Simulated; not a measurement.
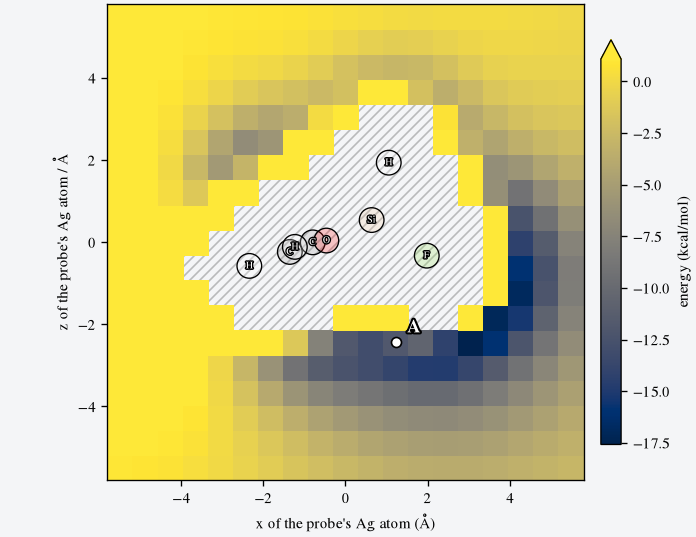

C₂H₃FOSi (SMILES F[SiH]1C=CO1) with the probe Ag+. 
- The probe is moved over the plane through the molecule's long axis and the normal of its main plane.
- The first coordinate is: x of the probe's Ag atom; the second: z of the probe's Ag atom.
- Nothing is relaxed (molecule and probe rigid).
- Grid: 19 × 19 points. At 71 points there is no value (left out of the scan, as a rule where atoms come close).
- Points are written as (first, second).
- All energies are given in kcal/mol relative to molecule and probe far apart, each relaxed in its own basis (no counterpoise correction).
- Method: RHF/def2-SVP.

Drawn: one coloured cell a grid point, labelled circles for the molecule's atoms, projected on the plane, one colour for all values above the top of the scale, hatched blanks where no value was computed, the point A.

Question: Is A at rest? If not, where is it pushed?

Answer: A, at (1.22 Å, −2.44 Å), is not a stationary point. The computed force is 1.2 eV/Å in the plane, pointing down in the picture (components −0.1 and −1.2 eV/Å).

Time and hardware: the run behind this (9 atoms in its input) took 15 min of wall time on one thread of Arm Neoverse V2. Command: `dft run input.yaml --threads 1 --pin off --max-ram 2560MiB --backend cpu --events-out ev --progress --plain --runs-dir out`. The host was shared with other jobs. The program was a development build.
